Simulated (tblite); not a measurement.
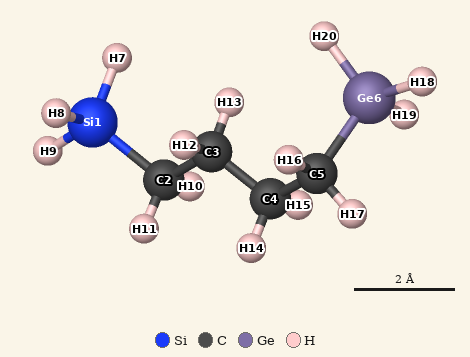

The structure as given in the input (ball-and-stick view, seen at a tilt; atoms are numbered from 1 in the order of the input). Sticks mark near contacts. Bond lengths as drawn: C–C 1.53 to 1.55 Å, C–Ge 1.95 Å, C–H 1.10 to 1.12 Å, C–Si 1.87 Å, Ge–H 1.54 to 1.55 Å and H–Si 1.47 Å.

**Geometry relaxation, with input and output: C4H14GeSi**

System: C4H14GeSi.
Method: GFN2-xTB geometry optimisation, gas phase (tblite 0.8.0).

**The input**
```
{"job": {"xc": "GFN2-xTB", "basis": "xTB", "kind": "relax"}, "charge": 0, "multiplicity": 1}
Si    -3.092400     0.575000     0.630900
C     -1.818500    -0.108900    -0.550500
C     -0.437400    -0.200700     0.144500
C      0.610100    -0.750200    -0.829000
C      1.978600    -0.920200    -0.143400
Ge     2.848700     0.802500     0.146900
H     -2.699900     1.929900     1.054700
H     -3.205600    -0.292300     1.812700
H     -4.394700     0.641800    -0.053000
H     -1.760500     0.549300    -1.425100
H     -2.144500    -1.125800    -0.866400
H     -0.524100    -0.861000     1.034700
H     -0.151200     0.820300     0.485600
H      0.283900    -1.759300    -1.177200
H      0.703000    -0.088800    -1.708100
H      1.879500    -1.456800     0.827500
H      2.637900    -1.514900    -0.812100
H      4.301300     0.552900     0.642000
H      2.888000     1.605400    -1.172100
H      2.092700     1.612800     1.233700
```

The first line tells a small driver script what to run in tblite; the rest is the geometry in Å.

Machine: 1 CPU thread, shared host.

Launch command:
```bash
OMP_NUM_THREADS=1 python <driver script> task.json out
```

**Log**
```
step      E/eV     max force
  0    -526.14013    0.960
  1    -526.22356    0.581
  2    -526.28680    0.477
  3    -526.30339    0.296
  4    -526.31302    0.169
  5    -526.31685    0.174
  6    -526.32165    0.263
  7    -526.32501    0.203
  8    -526.32768    0.102
  9    -526.32968    0.106
 10    -526.33162    0.153
 11    -526.33314    0.151
 12    -526.33400    0.083
 13    -526.33440    0.042
 14    -526.33467    0.042
 15    -526.33496    0.053
 16    -526.33528    0.051
 17    -526.33564    0.058
 18    -526.33609    0.061
 19    -526.33661    0.061
 20    -526.33709    0.065
 21    -526.33741    0.043
 22    -526.33761    0.028
 23    -526.33761    0.028
 24    -526.33769    0.026
 25    -526.33792    0.026
 26    -526.33799    0.027
 27    -526.33819    0.023
 28    -526.33830    0.026
 29    -526.33843    0.027
 30    -526.33852    0.021
 31    -526.33863    0.021
 32    -526.33876    0.033
 33    -526.33891    0.033
 34    -526.33905    0.032
 35    -526.33918    0.028
 36    -526.33932    0.027
 37    -526.33948    0.036
 38    -526.33967    0.035
 39    -526.33987    0.033
 40    -526.34005    0.035
 41    -526.34024    0.031
 42    -526.34045    0.041
 43    -526.34070    0.038
 44    -526.34094    0.044
 45    -526.34115    0.045
 46    -526.34133    0.032
 47    -526.34147    0.026
 48    -526.34160    0.025
 49    -526.34175    0.037
 50    -526.34193    0.042
 51    -526.34214    0.038
 52    -526.34236    0.038
 53    -526.34257    0.030
 54    -526.34273    0.028
 55    -526.34289    0.029
 56    -526.34304    0.028
 57    -526.34322    0.031
 58    -526.34343    0.039
 59    -526.34364    0.033
 60    -526.34381    0.032
 61    -526.34397    0.029
 62    -526.34418    0.047
 63    -526.34449    0.067
 64    -526.34485    0.062
 65    -526.34515    0.036
 66    -526.34537    0.038
 67    -526.34559    0.037
 68    -526.34589    0.053
 69    -526.34627    0.045
 70    -526.34662    0.047
 71    -526.34688    0.042
 72    -526.34705    0.051
 73    -526.34726    0.045
 74    -526.34742    0.022
 75    -526.34754    0.019
 76    -526.34758    0.022
 77    -526.34771    0.024
 78    -526.34780    0.019
 79    -526.34790    0.016
 80    -526.34796    0.016
 81    -526.34802    0.017
 82    -526.34808    0.018
 83    -526.34814    0.019
 84    -526.34819    0.021
 85    -526.34826    0.027
 86    -526.34835    0.024
 87    -526.34845    0.022
 88    -526.34854    0.021
 89    -526.34860    0.017
 90    -526.34866    0.018
 91    -526.34873    0.027
 92    -526.34880    0.028
 93    -526.34885    0.016
 94    -526.34887    0.012
 95    -526.34889    0.010
 96    -526.34892    0.019
 97    -526.34896    0.019
 98    -526.34899    0.015
 99    -526.34902    0.016
100    -526.34904    0.016
101    -526.34908    0.023
102    -526.34911    0.020
103    -526.34915    0.011
104    -526.34917    0.012
105    -526.34918    0.014
106    -526.34921    0.018
107    -526.34925    0.017
108    -526.34929    0.014
109    -526.34933    0.015
110    -526.34937    0.023
111    -526.34942    0.028
112    -526.34950    0.026
113    -526.34957    0.018
114    -526.34963    0.017
115    -526.34969    0.023
116    -526.34975    0.027
117    -526.34980    0.019
118    -526.34984    0.014
119    -526.34986    0.013
120    -526.34988    0.013
121    -526.34991    0.014
122    -526.34993    0.009
123    -526.34995    0.007
124    -526.34995    0.007
125    -526.34997    0.010
126    -526.34998    0.009
127    -526.34999    0.006
128    -526.35000    0.005
129    -526.35000    0.005
130    -526.35000    0.004
131    -526.35001    0.003
```

**Trajectory as extended XYZ (Å, eV, eV/Å), 12 frames, from step=0 to step=131**
```
20
Properties=species:S:1:pos:R:3:forces:R:3 step=0 energy=-526.14013
Si   -3.0924    0.5750    0.6309   -0.7260   0.3980   0.4850
C    -1.8185   -0.1089   -0.5505    0.4750  -0.5370   0.1210
C    -0.4374   -0.2007    0.1445   -0.4080   0.1280  -0.3650
C     0.6101   -0.7502   -0.8290    0.1090  -0.7190   0.3720
C     1.9786   -0.9202   -0.1434   -0.0670  -0.3480  -0.2550
Ge    2.8487    0.8025    0.1469    0.4000   0.5480   0.3570
H    -2.6999    1.9299    1.0547   -0.0410  -0.1320  -0.0220
H    -3.2056   -0.2923    1.8127    0.0090   0.0620  -0.0740
H    -4.3947    0.6418   -0.0530    0.1020  -0.0030   0.0850
H    -1.7605    0.5493   -1.4251    0.1270  -0.3660   0.0320
H    -2.1445   -1.1258   -0.8664    0.3660   0.6480  -0.0620
H    -0.5241   -0.8610    1.0347    0.1470   0.3850  -0.5150
H    -0.1512    0.8203    0.4856   -0.0450  -0.6360  -0.1680
H     0.2839   -1.7593   -1.1772    0.0360   0.6430   0.0740
H     0.7030   -0.0888   -1.7081   -0.0480  -0.2540   0.3320
H     1.8795   -1.4568    0.8275    0.0110   0.2000  -0.7200
H     2.6379   -1.5149   -0.8121   -0.3370   0.1460   0.4520
H     4.3013    0.5529    0.6420   -0.6020   0.2690  -0.2100
H     2.8880    1.6054   -1.1721    0.0230  -0.2230   0.5750
H     2.0927    1.6128    1.2337    0.4690  -0.2060  -0.4970
20
Properties=species:S:1:pos:R:3:forces:R:3 step=11 energy=-526.33314
Si   -3.1304    0.5926    0.6471    0.0510  -0.0270  -0.0320
C    -1.8148   -0.1110   -0.5339   -0.0480   0.0290   0.0070
C    -0.4433   -0.2125    0.1226   -0.0100  -0.0090  -0.0070
C     0.6033   -0.7836   -0.8255    0.0340  -0.0110   0.0000
C     1.9658   -0.9300   -0.1601    0.0940   0.1120   0.0370
Ge    2.8563    0.8025    0.1704   -0.0060   0.0190  -0.0320
H    -2.7210    1.9330    1.0704   -0.0180   0.0130   0.0020
H    -3.2255   -0.2776    1.8220   -0.0210   0.0040   0.0000
H    -4.4206    0.6500   -0.0399   -0.0110   0.0030  -0.0010
H    -1.7353    0.5137   -1.4268   -0.0130   0.0070   0.0200
H    -2.1131   -1.1026   -0.8830   -0.0180   0.0070   0.0180
H    -0.5096   -0.8497    1.0082    0.0050  -0.0010   0.0090
H    -0.1213    0.7797    0.4522    0.0080   0.0060   0.0010
H     0.2658   -1.7593   -1.1834   -0.0270  -0.0560  -0.0220
H     0.6929   -0.1243   -1.6947   -0.0050  -0.0430  -0.0190
H     1.8686   -1.4688    0.7849   -0.0180  -0.0350  -0.0440
H     2.6258   -1.5219   -0.7992   -0.0160  -0.0120   0.0030
H     4.2669    0.6198    0.6326    0.0170  -0.0170   0.0090
H     2.9074    1.6147   -1.0870   -0.0020  -0.0040   0.0140
H     2.1770    1.6458    1.1994    0.0050   0.0120   0.0360
20
Properties=species:S:1:pos:R:3:forces:R:3 step=23 energy=-526.33761
Si   -3.1348    0.5981    0.6512   -0.0030   0.0010  -0.0050
C    -1.8201   -0.1056   -0.5280    0.0200  -0.0110  -0.0170
C    -0.4410   -0.2167    0.1131    0.0140   0.0030   0.0070
C     0.6055   -0.7984   -0.8326    0.0020  -0.0210   0.0060
C     1.9724   -0.9177   -0.1665    0.0010  -0.0030   0.0010
Ge    2.8576    0.8124    0.1790    0.0100   0.0210   0.0080
H    -2.7419    1.9444    1.0720    0.0010  -0.0050   0.0080
H    -3.2478   -0.2738    1.8232    0.0050   0.0100   0.0050
H    -4.4233    0.6526   -0.0413    0.0010   0.0010  -0.0070
H    -1.7463    0.5201   -1.4196   -0.0040   0.0170  -0.0130
H    -2.1295   -1.0942   -0.8751   -0.0010  -0.0140   0.0010
H    -0.5029   -0.8486    1.0029   -0.0030  -0.0070   0.0070
H    -0.1091    0.7739    0.4385    0.0030   0.0200  -0.0100
H     0.2788   -1.7886   -1.1642   -0.0250  -0.0120  -0.0030
H     0.6854   -0.1655   -1.7219   -0.0120  -0.0010   0.0130
H     1.8730   -1.4746    0.7676    0.0210   0.0060   0.0060
H     2.6401   -1.5002   -0.8071   -0.0130   0.0080  -0.0090
H     4.2705    0.6098    0.6339   -0.0130  -0.0090  -0.0130
H     2.9087    1.6289   -1.0750   -0.0020   0.0110   0.0180
H     2.1995    1.6545    1.2261   -0.0030  -0.0140  -0.0020
20
Properties=species:S:1:pos:R:3:forces:R:3 step=35 energy=-526.33918
Si   -3.1338    0.5987    0.6469    0.0130  -0.0050  -0.0120
C    -1.8177   -0.1071   -0.5313    0.0070   0.0060   0.0000
C    -0.4410   -0.2133    0.1168   -0.0010   0.0030  -0.0070
C     0.6011   -0.8068   -0.8262   -0.0010  -0.0030   0.0110
C     1.9743   -0.9175   -0.1720   -0.0020  -0.0030  -0.0040
Ge    2.8529    0.8158    0.1779   -0.0050  -0.0120   0.0020
H    -2.7376    1.9423    1.0754   -0.0060  -0.0050  -0.0120
H    -3.2429   -0.2666    1.8247   -0.0080   0.0010  -0.0140
H    -4.4190    0.6534   -0.0526    0.0050   0.0030   0.0110
H    -1.7412    0.5176   -1.4242   -0.0070   0.0090   0.0080
H    -2.1225   -1.0973   -0.8799   -0.0040   0.0080   0.0240
H    -0.5082   -0.8343    1.0146    0.0180   0.0010  -0.0180
H    -0.1072    0.7815    0.4292   -0.0050  -0.0020  -0.0070
H     0.2681   -1.7989   -1.1479    0.0060   0.0030   0.0060
H     0.6756   -0.1793   -1.7203   -0.0130  -0.0230   0.0100
H     1.8944   -1.4747    0.7641   -0.0110   0.0020  -0.0090
H     2.6371   -1.4954   -0.8215    0.0040   0.0110  -0.0080
H     4.2650    0.5986    0.6224    0.0140   0.0080   0.0030
H     2.9026    1.6563   -1.0591   -0.0100   0.0010   0.0010
H     2.1948    1.6377    1.2392    0.0030  -0.0020   0.0140
20
Properties=species:S:1:pos:R:3:forces:R:3 step=47 energy=-526.34147
Si   -3.1323    0.6070    0.6391   -0.0110   0.0050   0.0070
C    -1.8120   -0.1037   -0.5285   -0.0070   0.0000   0.0000
C    -0.4337   -0.2014    0.1160   -0.0010   0.0020   0.0000
C     0.5942   -0.8264   -0.8200    0.0020  -0.0040  -0.0010
C     1.9791   -0.9155   -0.1893    0.0020  -0.0190  -0.0020
Ge    2.8441    0.8172    0.1906    0.0030   0.0170   0.0090
H    -2.7335    1.9528    1.0600   -0.0150  -0.0210   0.0030
H    -3.2514   -0.2652    1.8114   -0.0020   0.0250  -0.0060
H    -4.4161    0.6619   -0.0646    0.0190   0.0060   0.0110
H    -1.7387    0.5134   -1.4266   -0.0030  -0.0020  -0.0080
H    -2.1159   -1.0978   -0.8649   -0.0030  -0.0050   0.0020
H    -0.4941   -0.8014    1.0279   -0.0040   0.0110   0.0070
H    -0.0935    0.7995    0.4000    0.0040   0.0030  -0.0030
H     0.2570   -1.8314   -1.0943    0.0130   0.0010  -0.0180
H     0.6465   -0.2356   -1.7395    0.0200  -0.0020   0.0030
H     1.9229   -1.4889    0.7384   -0.0080  -0.0120   0.0050
H     2.6408   -1.4706   -0.8589    0.0140  -0.0080  -0.0070
H     4.2694    0.6025    0.5989   -0.0140   0.0030  -0.0080
H     2.8608    1.7019   -1.0159   -0.0140   0.0020  -0.0010
H     2.2012    1.5923    1.2964    0.0060  -0.0020   0.0060
20
Properties=species:S:1:pos:R:3:forces:R:3 step=59 energy=-526.34364
Si   -3.1308    0.6195    0.6352    0.0230  -0.0080  -0.0140
C    -1.8083   -0.1044   -0.5270   -0.0130  -0.0040   0.0010
C    -0.4221   -0.1902    0.1034   -0.0110   0.0090   0.0130
C     0.5979   -0.8479   -0.8201    0.0030   0.0090   0.0000
C     1.9866   -0.9273   -0.1975    0.0260   0.0180   0.0090
Ge    2.8234    0.8161    0.2107   -0.0030  -0.0050  -0.0020
H    -2.7411    1.9654    1.0598    0.0150   0.0000  -0.0060
H    -3.2671   -0.2399    1.8143    0.0100   0.0010  -0.0080
H    -4.4091    0.6791   -0.0768    0.0090  -0.0040  -0.0020
H    -1.7444    0.4966   -1.4373   -0.0100  -0.0100   0.0060
H    -2.1129   -1.1054   -0.8425   -0.0090  -0.0030  -0.0020
H    -0.4755   -0.7569    1.0362    0.0020  -0.0070   0.0180
H    -0.0747    0.8184    0.3484    0.0100   0.0140   0.0100
H     0.2596   -1.8585   -1.0692   -0.0210  -0.0030  -0.0160
H     0.6515   -0.2796   -1.7527    0.0040   0.0070  -0.0190
H     1.9494   -1.5254    0.7156   -0.0150   0.0160   0.0140
H     2.6561   -1.4520   -0.8839   -0.0010  -0.0130  -0.0090
H     4.2668    0.6190    0.5576    0.0020   0.0040  -0.0110
H     2.7751    1.7416   -0.9657   -0.0130  -0.0140   0.0130
H     2.2145    1.5424    1.3676   -0.0110  -0.0080   0.0070
20
Properties=species:S:1:pos:R:3:forces:R:3 step=71 energy=-526.34688
Si   -3.1118    0.6345    0.6305    0.0060   0.0010  -0.0090
C    -1.8028   -0.1164   -0.5255    0.0190  -0.0130   0.0050
C    -0.4081   -0.1739    0.0876    0.0090   0.0020   0.0180
C     0.6043   -0.8521   -0.8299    0.0000   0.0180   0.0070
C     1.9891   -0.9406   -0.1977   -0.0170  -0.0180  -0.0020
Ge    2.7948    0.8095    0.2357   -0.0030  -0.0280  -0.0090
H    -2.7035    1.9797    1.0396    0.0010   0.0000  -0.0060
H    -3.2554   -0.2118    1.8180    0.0010   0.0070  -0.0060
H    -4.3819    0.6939   -0.0954   -0.0120   0.0090   0.0210
H    -1.7563    0.4556   -1.4551   -0.0030  -0.0180   0.0010
H    -2.1060   -1.1292   -0.8016   -0.0050  -0.0010  -0.0180
H    -0.4416   -0.7109    1.0386   -0.0190  -0.0360   0.0110
H    -0.0641    0.8430    0.3028    0.0110   0.0210  -0.0220
H     0.2493   -1.8587   -1.0770    0.0190   0.0230   0.0050
H     0.6717   -0.2882   -1.7648   -0.0100  -0.0060  -0.0100
H     1.9412   -1.5437    0.7113   -0.0070  -0.0040   0.0110
H     2.6627   -1.4624   -0.8822    0.0020   0.0050  -0.0010
H     4.2639    0.6610    0.4859   -0.0050   0.0090   0.0020
H     2.6324    1.7683   -0.9005    0.0010   0.0250   0.0050
H     2.2168    1.4530    1.4559    0.0110   0.0030  -0.0020
20
Properties=species:S:1:pos:R:3:forces:R:3 step=83 energy=-526.34814
Si   -3.1026    0.6422    0.6230   -0.0100   0.0040   0.0070
C    -1.8005   -0.1272   -0.5290   -0.0010   0.0030   0.0070
C    -0.4049   -0.1717    0.0833    0.0060  -0.0040  -0.0060
C     0.6053   -0.8539   -0.8328    0.0100  -0.0030  -0.0020
C     1.9882   -0.9463   -0.1991    0.0060   0.0010   0.0070
Ge    2.7858    0.8056    0.2440   -0.0130   0.0120   0.0080
H    -2.6834    1.9879    1.0201    0.0060  -0.0050  -0.0090
H    -3.2471   -0.1947    1.8169    0.0090   0.0040   0.0020
H    -4.3836    0.7097   -0.0828    0.0010   0.0010  -0.0030
H    -1.7562    0.4305   -1.4673   -0.0040  -0.0050   0.0010
H    -2.1020   -1.1443   -0.7918   -0.0060   0.0050   0.0010
H    -0.4341   -0.7014    1.0394   -0.0130  -0.0080  -0.0090
H    -0.0621    0.8494    0.2837   -0.0070  -0.0010   0.0010
H     0.2491   -1.8600   -1.0769    0.0040   0.0020  -0.0040
H     0.6737   -0.2931   -1.7696   -0.0060  -0.0040  -0.0020
H     1.9354   -1.5504    0.7091    0.0050  -0.0020   0.0070
H     2.6640   -1.4669   -0.8820   -0.0010   0.0060  -0.0020
H     4.2628    0.6841    0.4550    0.0050  -0.0060  -0.0010
H     2.5770    1.7949   -0.8585    0.0030   0.0040  -0.0090
H     2.2301    1.4164    1.4915    0.0060  -0.0060   0.0060
20
Properties=species:S:1:pos:R:3:forces:R:3 step=95 energy=-526.34889
Si   -3.0976    0.6493    0.6200    0.0050  -0.0010  -0.0020
C    -1.8076   -0.1367   -0.5350    0.0040   0.0020   0.0030
C    -0.4117   -0.1821    0.0780    0.0000  -0.0020   0.0010
C     0.6069   -0.8551   -0.8355   -0.0020  -0.0020   0.0000
C     1.9880   -0.9407   -0.1962    0.0010  -0.0010   0.0000
Ge    2.7822    0.8117    0.2510    0.0090  -0.0010  -0.0030
H    -2.6613    1.9955    0.9946   -0.0010   0.0060   0.0000
H    -3.2277   -0.1755    1.8236   -0.0010   0.0050   0.0070
H    -4.3872    0.7191   -0.0691    0.0020  -0.0040  -0.0060
H    -1.7638    0.4151   -1.4767    0.0020  -0.0070   0.0020
H    -2.1157   -1.1539   -0.7895    0.0050   0.0080  -0.0020
H    -0.4457   -0.7182    1.0303    0.0030  -0.0020  -0.0020
H    -0.0726    0.8389    0.2864   -0.0030  -0.0040   0.0040
H     0.2588   -1.8628   -1.0836   -0.0020  -0.0030  -0.0080
H     0.6763   -0.2915   -1.7705   -0.0070  -0.0030  -0.0020
H     1.9364   -1.5453    0.7118   -0.0030  -0.0010   0.0020
H     2.6677   -1.4582   -0.8775    0.0010   0.0020  -0.0050
H     4.2635    0.6874    0.4372   -0.0070   0.0010   0.0000
H     2.5592    1.8120   -0.8397   -0.0030  -0.0020   0.0070
H     2.2468    1.4019    1.5166   -0.0030   0.0080   0.0020
20
Properties=species:S:1:pos:R:3:forces:R:3 step=107 energy=-526.34925
Si   -3.0911    0.6568    0.6179   -0.0050   0.0050   0.0030
C    -1.8072   -0.1417   -0.5338    0.0040  -0.0010  -0.0020
C    -0.4119   -0.1914    0.0781    0.0000  -0.0020   0.0010
C     0.6065   -0.8586   -0.8396   -0.0060   0.0020   0.0040
C     1.9876   -0.9390   -0.1998   -0.0090  -0.0130  -0.0050
Ge    2.7752    0.8141    0.2576    0.0160   0.0020  -0.0030
H    -2.6538    2.0070    0.9770   -0.0010   0.0090  -0.0050
H    -3.2175   -0.1500    1.8341   -0.0020  -0.0020   0.0020
H    -4.3804    0.7161   -0.0724   -0.0060   0.0000   0.0010
H    -1.7605    0.4055   -1.4779   -0.0020   0.0020  -0.0030
H    -2.1208   -1.1579   -0.7845    0.0020  -0.0020  -0.0010
H    -0.4462   -0.7333    1.0271    0.0060  -0.0010   0.0000
H    -0.0733    0.8286    0.2927    0.0040  -0.0070   0.0030
H     0.2618   -1.8674   -1.0897    0.0050   0.0080  -0.0010
H     0.6709   -0.2929   -1.7739    0.0020  -0.0010   0.0060
H     1.9357   -1.5480    0.7052    0.0060  -0.0020   0.0070
H     2.6704   -1.4512   -0.8818    0.0060   0.0050  -0.0060
H     4.2587    0.6926    0.4289   -0.0090   0.0040   0.0010
H     2.5391    1.8242   -0.8206   -0.0020  -0.0010  -0.0050
H     2.2517    1.3972    1.5316   -0.0080  -0.0060   0.0030
20
Properties=species:S:1:pos:R:3:forces:R:3 step=119 energy=-526.34986
Si   -3.0846    0.6752    0.6124   -0.0030  -0.0010   0.0020
C    -1.8044   -0.1491   -0.5262   -0.0050   0.0020  -0.0040
C    -0.4102   -0.2124    0.0869   -0.0030   0.0000   0.0000
C     0.6080   -0.8630   -0.8429    0.0060   0.0030   0.0030
C     1.9919   -0.9402   -0.2090    0.0100  -0.0020  -0.0020
Ge    2.7637    0.8170    0.2624   -0.0050  -0.0040   0.0030
H    -2.6529    2.0387    0.9268    0.0020  -0.0020   0.0000
H    -3.2036   -0.0980    1.8506    0.0040   0.0010   0.0050
H    -4.3792    0.7097   -0.0701   -0.0020   0.0000  -0.0030
H    -1.7501    0.3936   -1.4726    0.0020   0.0010  -0.0050
H    -2.1286   -1.1627   -0.7737   -0.0010  -0.0010   0.0020
H    -0.4446   -0.7720    1.0254   -0.0050   0.0030   0.0020
H    -0.0688    0.8024    0.3205   -0.0030  -0.0010  -0.0010
H     0.2692   -1.8703   -1.1062    0.0010   0.0050   0.0060
H     0.6665   -0.2846   -1.7697    0.0000   0.0010   0.0020
H     1.9514   -1.5587    0.6903   -0.0050   0.0010  -0.0010
H     2.6773   -1.4382   -0.8988    0.0040  -0.0010  -0.0120
H     4.2486    0.7107    0.4254    0.0010   0.0050   0.0030
H     2.5089    1.8376   -0.8023    0.0010  -0.0080   0.0020
H     2.2364    1.3749    1.5468    0.0030   0.0000  -0.0030
20
Properties=species:S:1:pos:R:3:forces:R:3 step=131 energy=-526.35001
Si   -3.0824    0.6805    0.6096    0.0020  -0.0010  -0.0020
C    -1.8042   -0.1514   -0.5259    0.0010  -0.0010   0.0000
C    -0.4101   -0.2148    0.0882    0.0010   0.0000   0.0000
C     0.6085   -0.8645   -0.8418    0.0010  -0.0010  -0.0010
C     1.9950   -0.9417   -0.2132    0.0010   0.0000   0.0000
Ge    2.7601    0.8158    0.2674   -0.0020  -0.0020  -0.0010
H    -2.6498    2.0461    0.9125    0.0010   0.0020  -0.0010
H    -3.1964   -0.0815    1.8553    0.0010  -0.0010   0.0010
H    -4.3782    0.7089   -0.0712   -0.0010  -0.0010   0.0010
H    -1.7481    0.3866   -1.4750    0.0000   0.0000   0.0010
H    -2.1306   -1.1656   -0.7686    0.0000  -0.0010   0.0010
H    -0.4459   -0.7742    1.0268   -0.0010   0.0000   0.0000
H    -0.0693    0.8000    0.3224   -0.0020   0.0020  -0.0010
H     0.2702   -1.8721   -1.1037   -0.0020  -0.0010   0.0000
H     0.6641   -0.2864   -1.7689    0.0000   0.0020   0.0000
H     1.9589   -1.5664    0.6819    0.0000   0.0000  -0.0010
H     2.6789   -1.4324   -0.9100    0.0000   0.0010   0.0000
H     4.2467    0.7225    0.4223    0.0010  -0.0010   0.0010
H     2.4916    1.8401   -0.7899    0.0010   0.0000   0.0000
H     2.2358    1.3610    1.5579   -0.0010   0.0020   0.0010
```

**Key numbers**

| quantity | value |
| --- | --- |
| outcome | converged |
| total energy | −526.3500 eV |
| wall time | 0.77 s |
| peak memory | 0.19 GiB |

Hardware used: one thread of Intel Xeon Platinum 8581C. The machine was shared with other jobs.
